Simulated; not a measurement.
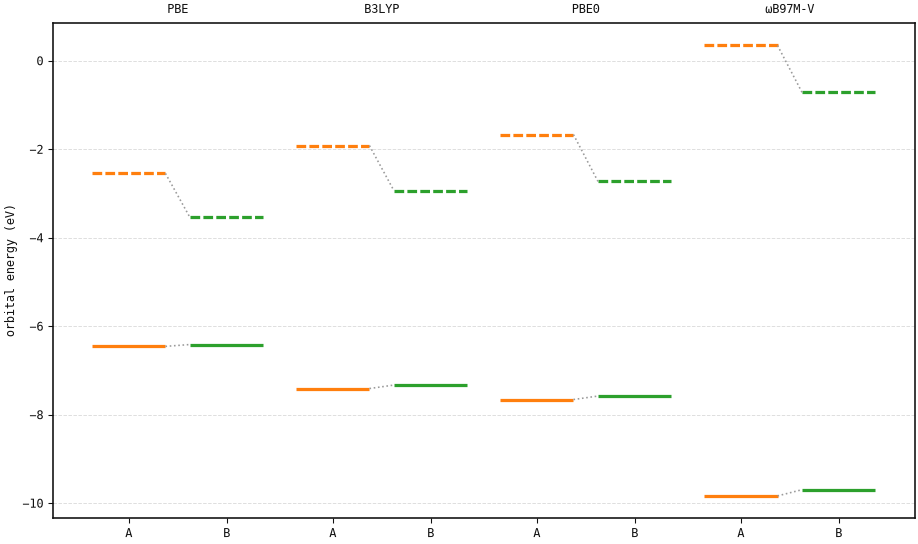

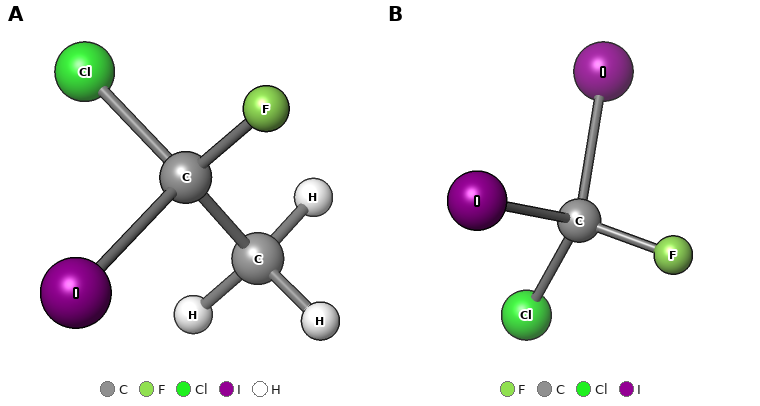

One change: A, C₂H₃ClFI (SMILES C[C@@](F)(Cl)I), becomes B, CClFI₂ (SMILES FC(Cl)(I)I). CH₃ on C is replaced by I. HOMO (solid) and LUMO (dashed) computed in def2-TZVPP at PBE0-D4/def2-TZVP geometries, both minima by their frequencies, gas phase. Empty levels above zero depend strongly on the basis.

What does the change do to HOMO and LUMO?

PBE: the HOMO rises by 0.04 eV, the LUMO falls by 0.99 eV, and the separation goes from 3.91 to 2.87 eV. B3LYP: the HOMO rises by 0.08 eV, the LUMO falls by 1.02 eV, and the separation goes from 5.49 to 4.39 eV. PBE0: the HOMO rises by 0.08 eV, the LUMO falls by 1.06 eV, and the separation goes from 5.99 to 4.85 eV. ωB97M-V: the HOMO rises by 0.14 eV, the LUMO falls by 1.06 eV, and the separation goes from 10.18 to 8.98 eV.

Do the functionals agree on the effect?

They agree on the direction for both levels; the HOMO shift lies between 0.04 and 0.14 eV and the LUMO shift between −1.06 and −0.99 eV, while the separations themselves differ by up to 6.3 eV between functionals.

Known limits of this run: core potentials past krypton; spin-orbit coupling is left out, and with I it can shift these values.
